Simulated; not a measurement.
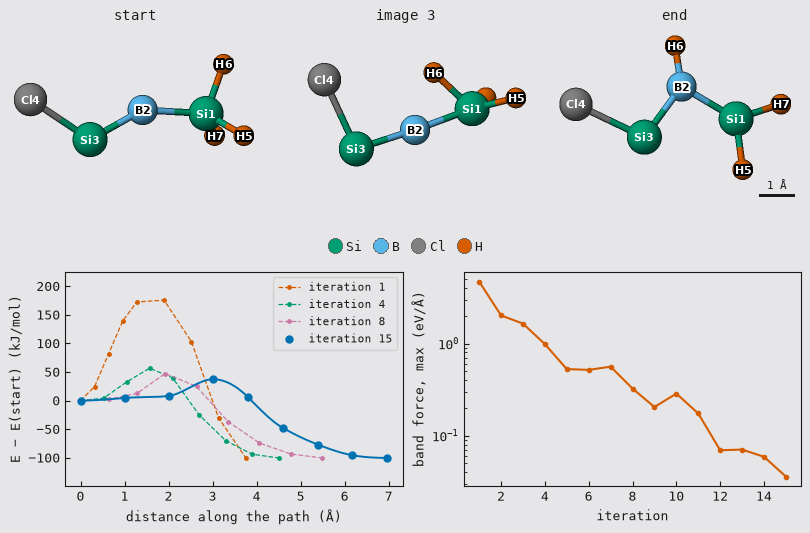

A nudged-elastic-band calculation for BSi₂H₃Cl (charge −1). Images are numbered from 0 (start) to 8 (end). The plot follows the band through its iterations. A ball-and-stick model, seen at a tilt.

The calculation used RKS PBE-D4/def2-SVP. Settings: 7 movable images; climbing image; force threshold 0.05 eV/Å; iteration limit 60; starting path through a guess of the saddle point.

**Did the band converge, and can the barrier be trusted?**

The result is final at these settings. The band converged in 15 iterations. The largest component of the band force went from 4.7 to 0.036 eV/Å. The climbing image converged on the top of the path. Its vibrational analysis gives one imaginary mode (494i cm⁻¹), as a transition state must have. The first iteration put the highest image at 175.6 kJ/mol. The highest point, image 3, lies 37.2 kJ/mol above the start and 137.5 kJ/mol above the end; the end is at −100.3 kJ/mol relative to the start.

Limits of the set-up: the basis has no diffuse functions, which an anion needs.

Wall time of the runs: PBE-D4/def2-SVP vibrational analysis, 25 s; PBE-D4/def2-SVP path search (7 atoms), 1.8 min. They ran on 2 threads of AMD EPYC 7B13 (Zen 3). The times give a sense of scale, and aren't a controlled comparison. The hosts were shared, so the times are rough. The program was a development build.
